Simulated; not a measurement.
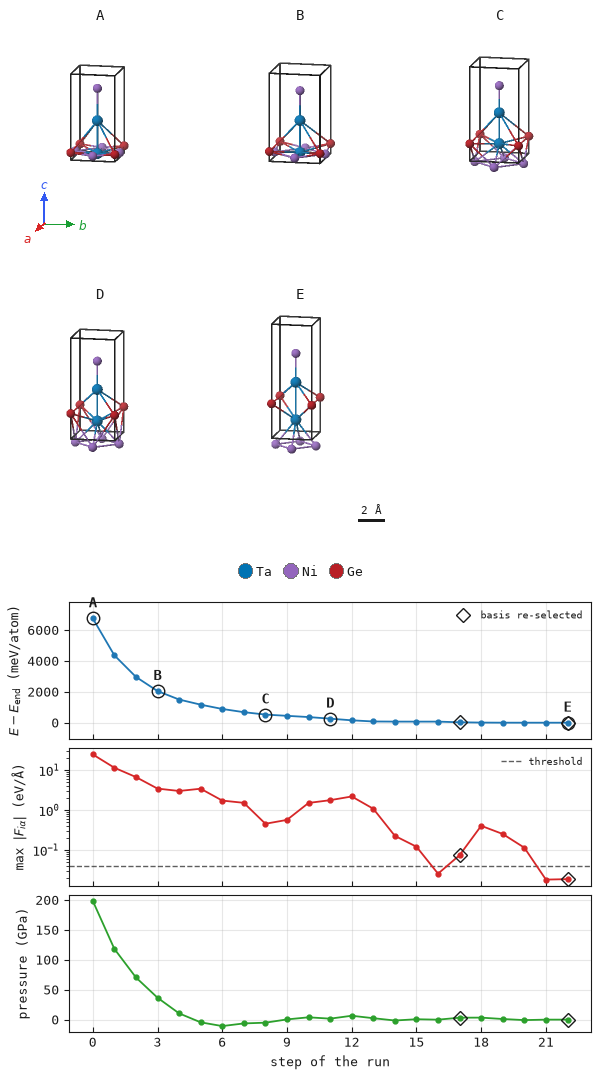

Frames of a relaxation of crystalline Ta₂Ni₃Ge (a generated structure, set up in P4mm) (coarse preliminary run), marked on the history of the run. The picture is a ball-and-stick view of the cell of the calculation, seen slightly off an axis.

Method: DFT PBE, scalar-relativistic, plane waves, PAW. Set-up: plane-wave cutoff 420 eV; k-point mesh 6 × 6 × 4; occupations gaussian; smearing width 0.1 eV; collinear spin; cell and atoms relaxed; force threshold 0.04 eV/Å; at most 70 steps.

### What happens along the run?

Over 20 accepted moves (22 points after the start) the energy falls by 6761 meV per atom. Largest force component: 25 eV/Å at the start, 0.019 eV/Å at the end. The pressure goes from 198.66 to 0.04 GPa. The SCF was repeated twice at an unchanged geometry on a basis and grid sized afresh for the cell, which shifted the energy by 43.2 meV per atom at most. The atom that moves furthest relative to the cell is the Ge atom (2.01 Å along +c). By element the largest moves are Ge 2.01 Å, Ni 1.32 Å, Ta 0.91 Å. The drawn cell changes as follows: a = b 3.566 → 3.243 Å (−9.0 %), c 6.946 → 9.203 Å (+32.5 %); the volume changes by +9.6 %. Near-neighbour distances that change, for instance: Ni–Ta 1.690 → 3.853 Å, Ge–Ni 1.795 → 3.943 Å, Ni–Ta 1.788 → 2.610 Å, Ge–Ta 3.416 → 2.722 Å. Bonds break: Ge–Ni (1.79 → 3.94 Å), Ni–Ta (1.69 → 3.85 Å). Bond angles that change, for instance: Ge–Ta–Ge 95.1° → 114.8°, Ge–Ta–Ge 62.9° → 73.1°, Ni–Ta–Ge 132.4° → 122.6°. The space group stays P4mm (No. 99). The program noted that the starting moments weren't kept. The run may lie on a higher electronic state than the lowest, so the end point isn't shown to be the ground-state structure. From step 0 to 3: a Ni atom moves most (0.25 Å), volume +34.5 %, energy −4710 meV per atom. From step 3 to 8: Ni atoms move most (0.82 Å), volume −0.5 %, energy −1525 meV per atom. From step 8 to 11: the Ge atom moves most (0.57 Å), volume −13.6 %, energy −266 meV per atom. From step 11 to 22: the Ge atom moves most (0.47 Å), volume −5.2 %, energy −261 meV per atom.

```json
{"step": "0", "E − E(0), meV/atom": "0.00", "largest force component, eV/Å": "25.0210", "pressure, GPa": "198.66", "volume, Å³/atom": "14.720", "note": ""}
{"step": "1", "E − E(0), meV/atom": "-2392.43", "largest force component, eV/Å": "11.6134", "pressure, GPa": "118.43", "volume, Å³/atom": "16.380", "note": ""}
{"step": "2", "E − E(0), meV/atom": "-3792.14", "largest force component, eV/Å": "6.7780", "pressure, GPa": "70.62", "volume, Å³/atom": "18.041", "note": ""}
{"step": "3", "E − E(0), meV/atom": "-4709.67", "largest force component, eV/Å": "3.4868", "pressure, GPa": "36.71", "volume, Å³/atom": "19.794", "note": ""}
{"step": "4", "E − E(0), meV/atom": "-5259.18", "largest force component, eV/Å": "3.0384", "pressure, GPa": "10.53", "volume, Å³/atom": "21.639", "note": ""}
{"step": "5", "E − E(0), meV/atom": "-5592.07", "largest force component, eV/Å": "3.4596", "pressure, GPa": "-4.47", "volume, Å³/atom": "22.664", "note": ""}
{"step": "6", "E − E(0), meV/atom": "-5870.87", "largest force component, eV/Å": "1.7471", "pressure, GPa": "-10.73", "volume, Å³/atom": "22.601", "note": ""}
{"step": "7", "E − E(0), meV/atom": "-6078.55", "largest force component, eV/Å": "1.5332", "pressure, GPa": "-6.31", "volume, Å³/atom": "21.099", "note": ""}
{"step": "8", "E − E(0), meV/atom": "-6234.25", "largest force component, eV/Å": "0.4587", "pressure, GPa": "-5.06", "volume, Å³/atom": "19.686", "note": ""}
{"step": "9", "E − E(0), meV/atom": "-6315.77", "largest force component, eV/Å": "0.5735", "pressure, GPa": "0.41", "volume, Å³/atom": "18.242", "note": ""}
{"step": "10", "E − E(0), meV/atom": "-6394.81", "largest force component, eV/Å": "1.5247", "pressure, GPa": "3.93", "volume, Å³/atom": "17.190", "note": ""}
{"step": "11", "E − E(0), meV/atom": "-6500.10", "largest force component, eV/Å": "1.7870", "pressure, GPa": "1.67", "volume, Å³/atom": "17.010", "note": ""}
{"step": "12", "E − E(0), meV/atom": "-6606.02", "largest force component, eV/Å": "2.2134", "pressure, GPa": "6.52", "volume, Å³/atom": "15.935", "note": ""}
{"step": "13", "E − E(0), meV/atom": "-6681.54", "largest force component, eV/Å": "1.0897", "pressure, GPa": "2.44", "volume, Å³/atom": "16.003", "note": ""}
{"step": "14", "E − E(0), meV/atom": "-6689.75", "largest force component, eV/Å": "0.2283", "pressure, GPa": "-1.42", "volume, Å³/atom": "16.165", "note": ""}
{"step": "15", "E − E(0), meV/atom": "-6690.80", "largest force component, eV/Å": "0.1222", "pressure, GPa": "0.68", "volume, Å³/atom": "16.012", "note": ""}
{"step": "16", "E − E(0), meV/atom": "-6690.95", "largest force component, eV/Å": "0.0258", "pressure, GPa": "-0.02", "volume, Å³/atom": "16.063", "note": ""}
{"step": "17", "E − E(0), meV/atom": "-6734.13", "largest force component, eV/Å": "0.0752", "pressure, GPa": "3.30", "volume, Å³/atom": "16.063", "note": "same geometry, new basis"}
{"step": "18", "E − E(0), meV/atom": "-6753.12", "largest force component, eV/Å": "0.4079", "pressure, GPa": "3.39", "volume, Å³/atom": "15.829", "note": ""}
{"step": "19", "E − E(0), meV/atom": "-6759.66", "largest force component, eV/Å": "0.2542", "pressure, GPa": "1.08", "volume, Å³/atom": "16.023", "note": ""}
{"step": "20", "E − E(0), meV/atom": "-6760.61", "largest force component, eV/Å": "0.1154", "pressure, GPa": "-0.75", "volume, Å³/atom": "16.230", "note": ""}
{"step": "21", "E − E(0), meV/atom": "-6761.00", "largest force component, eV/Å": "0.0183", "pressure, GPa": "0.02", "volume, Å³/atom": "16.133", "note": ""}
{"step": "22", "E − E(0), meV/atom": "-6761.17", "largest force component, eV/Å": "0.0188", "pressure, GPa": "0.04", "volume, Å³/atom": "16.133", "note": "same geometry, new basis"}
```

Cost: the PBE cell relaxation behind this (6 atoms in its input) needed 1.8 min of wall time on 4 threads of AMD EPYC 9R45 (Zen 5), with a peak memory of 0.7 GiB. The command was `dft run input.yaml --threads 4 --pin off --max-ram 8192MiB --backend cpu --events-out ev --progress --plain --runs-dir out`. The host was shared, and the program was a development build.
